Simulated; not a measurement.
Zr₃N: single-point calculation

- system: Zr₃N (Pm-3n, 8 atoms in the cell)
- method: DFT PBE, scalar-relativistic, plane waves, PAW, no spin polarisation

The structure was made by swapping elements on the sites of another compound; it need not be a known phase. It belongs to a series of runs on one base structure; here: A15 type (Pm-3n, No. 223). Figures and captions count atoms from 1; the log counts them from 0 in places.

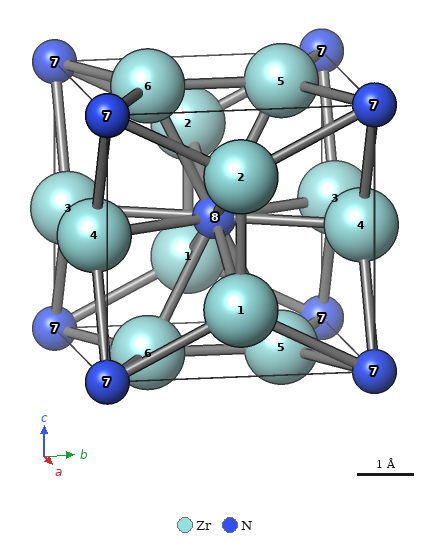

*The input geometry (ball-and-stick view of the cell of the calculation, seen slightly off an axis; atoms are numbered from 1 in the order of the input).*

## Input
```yaml
crystal:
  lattice:
    - [4.8718339952, 0.0, 0.0]
    - [0.0, 4.8718339952, 0.0]
    - [0.0, 0.0, 4.8718339952]
  atoms:
    - { symbol: Zr, position: [0.0, 0.5, 0.25] }
    - { symbol: Zr, position: [0.0, 0.5, 0.75] }
    - { symbol: Zr, position: [0.25, 0.0, 0.5] }
    - { symbol: Zr, position: [0.75, 0.0, 0.5] }
    - { symbol: Zr, position: [0.5, 0.75, 0.0] }
    - { symbol: Zr, position: [0.5, 0.25, 0.0] }
    - { symbol: "N", position: [0.0, 0.0, 0.0] }
    - { symbol: "N", position: [0.5, 0.5, 0.5] }
basis:
  ecutwfc: 420
kpoints:
  mp_grid: { grid: [4, 4, 4] }
hamiltonian:
  xc: pbe
scf:
  occupations: { method: gaussian, width: 0.1 }
  lower_state_search: "off"
output:
  forces: true
  stress: true
  eigenvalues: true
```

Run on 1 thread of Intel Xeon (Granite Rapids), 192 GiB of memory available, shared host.

Run as:
```bash
dft run input.yaml --threads 1 --pin off --max-ram 2560MiB --backend cpu --events-out ev --progress --plain --runs-dir out
```

## The program's output
```
Engine: dft, x86_64-unknown-linux-gnu
Pseudopotentials: kind: paw
Pseudopotential: Zr, paw, valence charge 12, recommended cutoff 420 eV (normal), Zr.paw
Pseudopotential: N, paw, valence charge 5, recommended cutoff 420 eV (normal), N.paw
Functional definition: PBE
  parameter kappa = 0.804
  parameter beta = 0.06672455060314922
  exchange = pbe_x(kappa = kappa, mu = beta*pi^2/3)
  correlation = pbe_c(beta = beta)
Crystal: 8 atoms, lattice volume = 115.632 Å³
Basis set: ecut = 420 eV, 2301 PW (Γ), exchange–correlation on 72×72×72 points (8 copies of the dense FFT grid, shifted against one another)
Bands: 50, of which v1, the nominal top of the filled ones, is band 41 counted from 1 (40 counted from 0)
Symmetry: 48 space group operations
Space group: Pm-3n (ITA 223), of the structure as read, at distance tolerance 4.9e-5 Å
k-points: 10 of 64
Non-local potential: Zr, projectors of the file, l = 0: 3, l = 1: 2, l = 2: 2, l = 3: 2
Non-local potential: N, projectors of the file, l = 0: 2, l = 1: 2, l = 2: 1
PAW form: soft (Blöchl's): semilocal exchange-correlation on the pseudo side does not see the compensation charge
PAW one-centre angular grid: Zr, 590 points (default); XC on 64 Gauss nodes
PAW one-centre angular grid: N, 110 points (default); XC on 64 Gauss nodes
Initial density: superposition of atomic densities (neutral atoms: chi_scale 0, normalization atom), corrected by the library's trained network
Initial wavefunctions: pseudopotential atomic-orbital guess
Functional: x = pbe(κ = 0.804, μ = 0.2195149727645171), c = pbe(β = 0.06672455060314922)
SCF iter   1: F=—  HF=-25863.489904 eV  |F-HF|=—  |Δ(HF+E_count)|=         —  Δρ=1.09e-2  dr2=2.07e-1  ethr=1.77e-3  ⟨swp⟩=4.7  Hψ=1870  notcnv=0
preconditioner: auto → Kerker (q_TF=auto, 2.576 Å⁻¹)  [metal: Δε(μ)=0.062 eV  Ē_g=16.995 eV  σ=0.100 eV  W_gap=0.33  n_scr=26 (ndim 8)  ℏωp=28.9 eV  f_vac=0.000  D(μ)=16.29/eV (n_scr^D=250)]
SCF iter   2: F=—  HF=-25863.473281 eV  |F-HF|=—  |Δ(HF+E_count)|=   1.66e-2  Δρ=5.14e-3  dr2=4.81e-2  ethr=2.52e-4  ⟨swp⟩=1.0  Hψ=580  notcnv=0
SCF iter   3: F=—  HF=-25863.467613 eV  |F-HF|=—  |Δ(HF+E_count)|=   5.67e-3  Δρ=1.31e-3  dr2=2.71e-3  ethr=5.87e-5  ⟨swp⟩=2.0  Hψ=600  notcnv=0
SCF iter   4: F=—  HF=-25863.466949 eV  |F-HF|=—  |Δ(HF+E_count)|=   6.65e-4  Δρ=1.96e-4  dr2=3.31e-5  ethr=3.31e-6  ⟨swp⟩=2.0  Hψ=616  notcnv=0
SCF iter   5: F=—  HF=-25863.467005 eV  |F-HF|=—  |Δ(HF+E_count)|=   5.62e-5  Δρ=4.94e-5  dr2=1.82e-6  ethr=4.03e-8  ⟨swp⟩=2.2  Hψ=766  notcnv=0
SCF iter   6: F=-25863.467005 eV  HF=-25863.467005 eV  |F-HF|=1.05e-8  |Δ(HF+E_count)|=   1.67e-7  Δρ=5.64e-6  dr2=1.90e-8  ethr=1.22e-10  ⟨swp⟩=7.4  Hψ=2137  notcnv=0
SCF 1 converged in 6 iterations: F = -25863.467005 eV  dr2 = 1.90e-8
  greatest PAW one-centre occupation: 0.996 electrons in one spin orbital (limit 2), on the Zr atom at site 1 (counted from 0), in its partial waves of l = 0
```

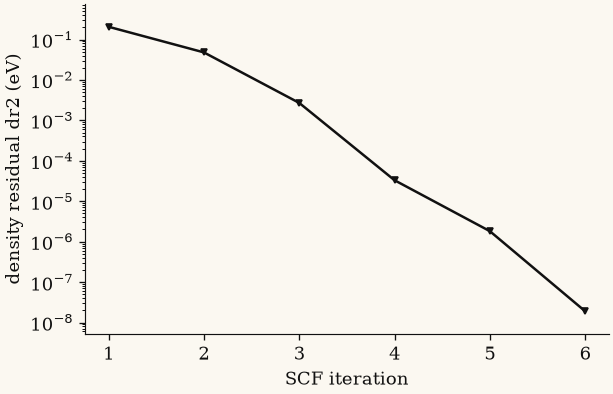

*Convergence of the self-consistent field: density residual dr2 against the SCF iteration.*

The residual falls at every step.

```
SCF converged after 6 iterations
Free energy (F): -25863.467005 eV
Harris-Foulkes:  -25863.467005 eV  (|F-HF|=1.05e-8)
Internal energy: -25863.379877 eV  (E = F + TS)
E sigma→0 (E₀):  -25863.423441 eV
Entropy (-TS):   -0.087129 eV (-10.891 meV/atom)
Fermi energy:    18.560446 eV
--- Per-component energies (eV) ---
  E_band       = -132.769064
  E_kinetic    = 2313.936398
  E_local      = -3206.495278  (includes V_loc(G=0)·N_el)
  E_nonlocal   = 587.722148
  E_hartree    = 1010.718988
  E_xc         = -1107.513429
  E_vxc        = -1322.547031  (∫ρ·V_xc dr)
  E_paw        = -17984.000241  (= ΣΔE_a)
  E_vpaw       = -526.825455  (= ΣTr[D̂ρ^β])
  E_aug_tail   = 0.000326  (compensation charges beyond the density's cutoff)
  E_ewald      = -7477.748787
  E_smearing   = -0.087129  (= −TS)
  E_closure    = 0.000000  (closes the sum)
  Σ components = -25863.467005   (vs F -25863.467005, Δ=0.00e0)
--- Forces (eV/Å), atoms counted from 1 ---
  atom   1  Zr     0.00000000     0.00000000    -0.00000000
  atom   2  Zr     0.00000000     0.00000000    -0.00000000
  atom   3  Zr     0.00000000     0.00000000    -0.00000000
  atom   4  Zr     0.00000000    -0.00000000     0.00000000
  atom   5  Zr    -0.00000000     0.00000000     0.00000000
  atom   6  Zr     0.00000000    -0.00000000     0.00000000
  atom   7  N      0.00000000     0.00000000     0.00000000
  atom   8  N      0.00000000    -0.00000000     0.00000000
  max |Σ_I F_I| component: 4.22e-17 eV/Å
--- Stress (GPa, compression-positive) ---
       33.292417       0.000000       0.000000
        0.000000      33.292417       0.000000
        0.000000       0.000000      33.292417
  P = ⅓ Tr σ = 33.2924 GPa (332.924 kbar)
--- Band table (eV; the first three rows and the last of 10) ---
  k-point 0: bands = ["-30.0532", "-29.7174", "-29.7174", "-29.0099", "-29.0099", "-29.0099", "-10.0700", "-10.0700", "-9.6204", "-8.5906", "-8.5906", "-8.5906", "-7.4873", "-7.4873", "-7.4873", "-7.3348", "-7.3348", "-7.3348", "-7.0953", "-7.0953", "-7.0953", "-5.6013", "-5.6013", "-5.6013", "4.1805", "4.4331", "13.7681", "13.7681", "13.7681", "13.9485", "13.9485", "13.9485", "16.2604", "16.2604", "16.3042", "16.5928", "16.5928", "16.5928", "16.8841", "17.1150", "18.6011", "18.6011", "18.6011", "19.3536", "19.3536", "20.8126", "21.3496", "21.3496", "21.3496", "23.1790"]
  k-point 1: bands = ["-29.9896", "-29.7575", "-29.6378", "-29.1331", "-29.0097", "-29.0097", "-10.0500", "-9.9266", "-9.3001", "-8.5815", "-8.5815", "-8.3739", "-7.6087", "-7.6087", "-7.5083", "-7.4318", "-7.1761", "-7.1761", "-7.1547", "-7.1447", "-7.1447", "-6.3483", "-5.6038", "-5.6038", "4.3019", "4.4423", "13.3593", "13.9507", "13.9507", "14.1456", "14.1456", "14.1741", "15.5325", "16.6195", "16.6424", "16.6480", "16.6480", "17.3186", "17.4045", "17.9510", "18.2004", "18.2004", "18.4994", "19.1374", "19.1931", "20.6109", "21.0904", "21.4833", "21.4833", "22.9553"]
  k-point 2: bands = ["-29.8623", "-29.8623", "-29.4067", "-29.4067", "-29.0096", "-29.0096", "-9.9888", "-9.9888", "-8.5753", "-8.5753", "-7.9762", "-7.9762", "-7.8929", "-7.8929", "-7.6481", "-7.6481", "-7.2952", "-7.2952", "-7.2350", "-7.2350", "-7.0554", "-7.0554", "-5.6065", "-5.6065", "4.4375", "4.4375", "13.4926", "13.4926", "14.1330", "14.1330", "14.3705", "14.3705", "16.4735", "16.4735", "16.8903", "16.8903", "16.9541", "16.9541", "17.6117", "17.6117", "18.0464", "18.0464", "18.6328", "18.6328", "20.5291", "20.5291", "21.6448", "21.6448", "21.9827", "21.9827"]
  k-point 9: bands = ["-29.4396", "-29.4396", "-29.4396", "-29.4396", "-29.4396", "-29.4396", "-8.4286", "-8.4286", "-8.1959", "-8.1959", "-8.1959", "-8.1959", "-8.1959", "-8.1959", "-7.4039", "-7.4039", "-7.4039", "-7.4039", "-7.4039", "-7.4039", "-7.2426", "-7.2426", "-7.2426", "-7.2426", "4.6930", "4.6930", "14.1973", "14.1973", "14.1973", "14.1973", "14.1973", "14.1973", "17.1955", "17.1955", "17.1955", "17.1955", "17.1955", "17.1955", "19.2878", "19.2878", "19.2878", "19.2878", "19.2878", "19.2878", "19.4005", "19.4005", "19.4005", "19.4005", "21.5406", "21.5406"]
```

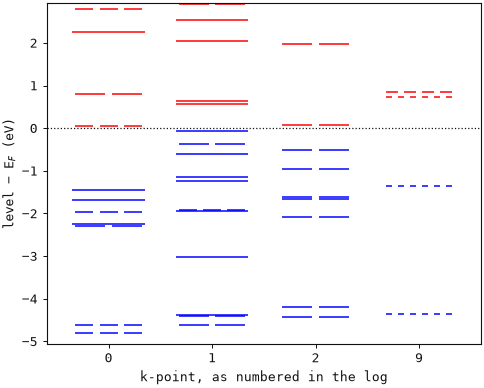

*Kohn–Sham levels near the Fermi level (dotted) at the few k-points that the log prints; levels within 0.02 eV of each other stand side by side.*

The system is metallic on the full mesh.

## Results in brief

```tsv
quantity	value
outcome	converged
space group (tolerance 0.01 Å)	Pm-3n (223)
electrons treated	82
free energy	−25863.4670 eV
Fermi energy	18.560 eV
gap on the k-point mesh	none (metallic)
pressure	33.29 GPa
largest force (length of the vector)	under 0.001 eV/Å
wall time	2.1 s
peak memory	0.42 GiB
```

## Notes

The cell is under a pressure of 33 GPa at this level, so it is not at its equilibrium volume.
